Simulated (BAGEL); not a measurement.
**singlet CH5BS: levels of theory compared**

Aim: a comparison of 6 runs (HF/STO-3G, HF/6-31G*, B3LYP/6-31G*, B3LYP/6-311+G**, PBE0/6-311+G**, RI-MP2/6-311+G**) of singlet CH5BS. 

Program for the calculation: BAGEL 1.2.2.

1 further run of the same task is left out (set aside as unsound or not needed).

## Step 1: The molecule

CH5BS has 8 atoms, charge 0, and is taken as a singlet. SMILES of the parent species: `[BH2-]SC`. Geometry: relaxed at GFN2-xTB. That shape belongs to the parent species and isn't relaxed for this state.

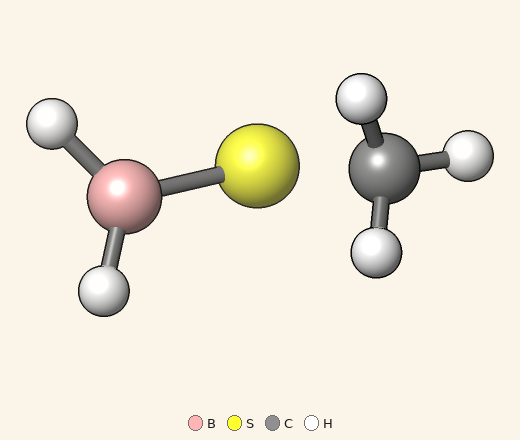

Viewed from a chosen angle; boron pink, sulfur yellow, carbon grey, hydrogen white.

## Step 2: The energy at HF/STO-3G (density fitting with qzvpp-jkfit) (run 1)

File job.json:

```json
{ "bagel" : [

{
  "title" : "molecule",
  "basis" : "sto-3g",
  "df_basis" : "qzvpp-jkfit",
  "angstrom" : true,
  "geometry" : [
    { "atom" : "B", "xyz" : [   -0.944180,    1.016160,   -0.999290 ] },
    { "atom" : "S", "xyz" : [    0.679900,    0.337000,   -1.004870 ] },
    { "atom" : "C", "xyz" : [    0.807640,   -0.844480,    0.816650 ] },
    { "atom" : "H", "xyz" : [   -1.903120,    0.325970,   -1.179850 ] },
    { "atom" : "H", "xyz" : [   -1.104760,    2.187800,   -0.842700 ] },
    { "atom" : "H", "xyz" : [    0.706170,   -0.144060,    1.635140 ] },
    { "atom" : "H", "xyz" : [    1.772590,   -1.331700,    0.803180 ] },
    { "atom" : "H", "xyz" : [   -0.014250,   -1.546690,    0.771740 ] }
  ]
},
{
  "title" : "hf"
},
{
  "title" : "print",
  "file" : "orbitals.molden",
  "orbitals" : true
}

]}
```

Launch:

```sh
$ BAGEL_NUM_THREADS=1 BAGEL job.json > job.out
```

The log of the run:

```text
* using 1 threads per process

  ===============================================================
  ===============================================================

  *** Geometry ***

  { "atom" : "B", "xyz" : [     -1.784242,      1.920264,     -1.888384 ] },
  { "atom" : "S", "xyz" : [      1.284825,      0.636838,     -1.898929 ] },
  { "atom" : "C", "xyz" : [      1.526218,     -1.595836,      1.543245 ] },
[... 4 lines of this table left out ...]
  { "atom" : "H", "xyz" : [     -0.026929,     -2.922821,      1.458377 ] },

  Number of auxiliary basis functions:      368

  Since a DF basis is specified, we compute 2- and 3-index integrals:
    o Being stored without compression. Storage requirement is 0.002 GB

  Number of basis functions:       24
  Number of electrons      :       32

    * METHOD: MOLECULE                             0.09

  *** RHF ***

  === Nuclear Repulsion ===
    87.6148761818

      * DIIS with orbital gradients will be used.

  === RHF iteration (sto-3g) ===
      0       -457.72426969          0.01722402           0.01
      1       -457.78781159          0.00622296           0.01
      2       -457.79511113          0.00133022           0.01
[... 9 lines of this table left out ...]
     12       -457.79567971          0.00000000           0.01
    * SCF iteration converged.

    * Permanent dipole moment:
           (    0.017410,     0.332076,    -0.463956) a.u.

    * METHOD: HF                                   0.17

    * METHOD: PRINT                                0.00

  ===============================================================
```

Wall time 0.38 s (1 thread of Arm Neoverse V1, shared host).

## Step 3: A single-point energy at HF/6-31G(d) (density fitting with qzvpp-jkfit, spherical functions) (run 2)

File job.json:

```json
{ "bagel": [

{
  "title": "molecule",
  "basis": "6-31gs.json",
  "df_basis": "qzvpp-jkfit",
  "angstrom": "true",
  "geometry": [
    { "atom": "B", "xyz": [   -0.944180,    1.016160,   -0.999290 ] },
    { "atom": "S", "xyz": [    0.679900,    0.337000,   -1.004870 ] },
    { "atom": "C", "xyz": [    0.807640,   -0.844480,    0.816650 ] },
    { "atom": "H", "xyz": [   -1.903120,    0.325970,   -1.179850 ] },
    { "atom": "H", "xyz": [   -1.104760,    2.187800,   -0.842700 ] },
    { "atom": "H", "xyz": [    0.706170,   -0.144060,    1.635140 ] },
    { "atom": "H", "xyz": [    1.772590,   -1.331700,    0.803180 ] },
    { "atom": "H", "xyz": [   -0.014250,   -1.546690,    0.771740 ] }
  ]
},
{
  "title": "hf"
},
{
  "title": "print",
  "file": "orbitals.molden",
  "orbitals": "true"
}

]}
```

The basis set 6-31G* is read from a file made from the Basis Set Exchange's data (not shown).

Launch:

```sh
$ BAGEL_NUM_THREADS=1 BAGEL job.json > job.out
```

The log of the run:

```text
* using 1 threads per process

  ===============================================================
  ===============================================================

  *** Geometry ***

  { "atom" : "B", "xyz" : [     -1.784242,      1.920264,     -1.888384 ] },
  { "atom" : "S", "xyz" : [      1.284825,      0.636838,     -1.898929 ] },
  { "atom" : "C", "xyz" : [      1.526218,     -1.595836,      1.543245 ] },
[... 4 lines of this table left out ...]
  { "atom" : "H", "xyz" : [     -0.026929,     -2.922821,      1.458377 ] },

  Number of auxiliary basis functions:      368

  Since a DF basis is specified, we compute 2- and 3-index integrals:
    o Being stored without compression. Storage requirement is 0.009 GB

  Number of basis functions:       56
  Number of electrons      :       32

    * METHOD: MOLECULE                             0.12

  *** RHF ***

  === Nuclear Repulsion ===
    87.6148761818

      * DIIS with orbital gradients will be used.

  === RHF iteration (6-31gs.json) ===
      0       -462.88154862          0.01121577           0.02
      1       -462.92244091          0.00284485           0.02
      2       -462.92570664          0.00061076           0.02
[... 11 lines of this table left out ...]
     14       -462.92589971          0.00000001           0.02
    * SCF iteration converged.

    * Permanent dipole moment:
           (    0.117482,     0.529320,    -0.907375) a.u.

    * METHOD: HF                                   0.39

    * METHOD: PRINT                                0.01

  ===============================================================
```

It took 0.65 s on 1 thread of Arm Neoverse V1, shared host.

Runs 3 to 5 aren't shown in full; the table further down has their settings and results.

## Step 4: The energy at RI-MP2/6-311+G(d,p) (density fitting with qzvpp-jkfit) (run 6)

File input.json:

```json
{ "bagel": [

{
  "title": "molecule",
  "basis": "6-311+gss.json",
  "df_basis": "qzvpp-jkfit",
  "angstrom": true,
  "geometry": [
    { "atom": "B", "xyz": [      -0.944180,       1.016160,      -0.999290 ] },
    { "atom": "S", "xyz": [       0.679900,       0.337000,      -1.004870 ] },
    { "atom": "C", "xyz": [       0.807640,      -0.844480,       0.816650 ] },
    { "atom": "H", "xyz": [      -1.903120,       0.325970,      -1.179850 ] },
    { "atom": "H", "xyz": [      -1.104760,       2.187800,      -0.842700 ] },
    { "atom": "H", "xyz": [       0.706170,      -0.144060,       1.635140 ] },
    { "atom": "H", "xyz": [       1.772590,      -1.331700,       0.803180 ] },
    { "atom": "H", "xyz": [      -0.014250,      -1.546690,       0.771740 ] }
  ]
},

{
  "title": "hf"
},

{
  "title": "mp2",
  "ncore": 7
}

]}
```

The basis set 6-311+G** is read from a file made from the Basis Set Exchange's data (not shown).

Launch:

```sh
$ BAGEL_NUM_THREADS=1 BAGEL input.json > input.out
```

The log of the run:

```text
* using 1 threads per process

  ===============================================================
  ===============================================================

  *** Geometry ***

  { "atom" : "B", "xyz" : [     -1.784242,      1.920264,     -1.888384 ] },
  { "atom" : "S", "xyz" : [      1.284825,      0.636838,     -1.898929 ] },
  { "atom" : "C", "xyz" : [      1.526218,     -1.595836,      1.543245 ] },
[... 4 lines of this table left out ...]
  { "atom" : "H", "xyz" : [     -0.026929,     -2.922821,      1.458377 ] },

[... 23 lines left out ...]
    * SCF iteration converged.
[... 1 line left out ...]
    * Permanent dipole moment:
[... 2 lines left out ...]
    * METHOD: HF                                   0.83

  *** RHF ***

  === Nuclear Repulsion ===
    87.6148761818

      * DIIS with orbital gradients will be used.

  === RHF iteration (6-311+gss.json) ===
      0       -462.96992700          0.00000000           0.04
    * SCF iteration converged.

    * Permanent dipole moment:
           (    0.108352,     0.533164,    -0.911459) a.u.

  === DF-MP2 calculation ===

    * freezing 7 orbitals
    * 3-index integral transformation done
    * assembly done

      MP2 correlation energy:   -0.3789277444      0.03

      MP2 total energy:       -463.3488547424

    * METHOD: MP2                                  0.13

  ===============================================================
```

Run time: 1.3 s. Hardware: 1 thread of Arm Neoverse V1, shared host; peak memory 0.11 GiB.

## Step 5: All runs side by side

```tsv
run	level	frozen core orbitals	energy (Eh)	dipole moment (D)	HOMO energy (eV)	LUMO energy (eV)	wall time
1	HF/STO-3G (density fitting with qzvpp-jkfit)	–	-457.795680	1.45	-6.53	5.26	0.38 s
2	HF/6-31G* (density fitting with qzvpp-jkfit, spherical functions)	–	-462.925900	2.69	-9.18	1.51	0.65 s
3	B3LYP/6-31G* (density fitting with qzvpp-jkfit, spherical functions)	–	-464.113461	2.40	-6.20	-2.50	6 s
4	B3LYP/6-311+G** (density fitting with qzvpp-jkfit)	–	-464.164479	2.36	-6.40	-2.82	8.4 s
5	PBE0/6-311+G** (density fitting with qzvpp-jkfit)	–	-463.900726	2.40	-6.61	-2.62	9 s
6	RI-MP2/6-311+G** (density fitting with qzvpp-jkfit)	7	-463.348855	–	–	–	1.3 s
```

## Step 6: What came out

| quantity | value |
| --- | --- |
| run 6: total energy | -463.34885 Eh |
| run 6: correlation energy (7 core orbitals frozen) | -378.9 mEh |

Over runs 1, 2, 3, 4, 5 the dipole moment (its size) runs from 1.45 D (HF/STO-3G) to 2.69 D (HF/6-31G*). Over runs 1, 2, 3, 4, 5 the HOMO–LUMO gap runs from 3.58 eV (B3LYP/6-311+G**) to 11.79 eV (HF/STO-3G). The two ends differ in method and basis. Totals of different functionals can't be ranked against each other. In run 1 the basis is minimal, so the values are rough. All runs together took 26 s, the longest 9 s.
